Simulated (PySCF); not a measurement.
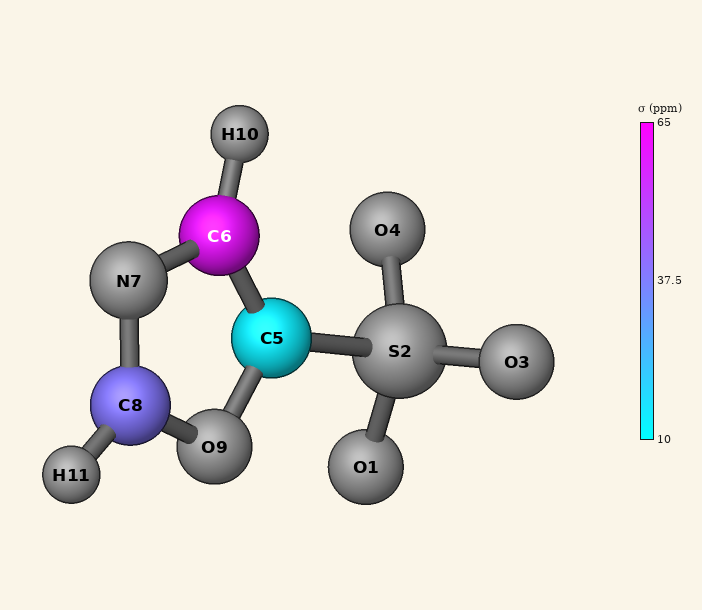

Atoms are coloured by their isotropic NMR shieldings (C only, the others grey). Charge −1, singlet. Geometry: an image of a reaction path computed with GFN2-xTB, not a minimum. Method: GIAO PBE0/pcSseg-1 NMR shielding, non-relativistic, gas phase (PySCF 2.14.0).

List the isotropic NMR shieldings of the C atoms.

```csv
atom,σ (ppm)
C5,13.5
C6,60.4
C8,39.0
```

Timing: the PBE0/pcSseg-1 NMR shielding run behind this (11 atoms in its input) took 20 s of wall time on one thread of Intel Xeon Platinum 8488C, with a peak memory of 0.79 GiB. The host was shared, so the time is rough.
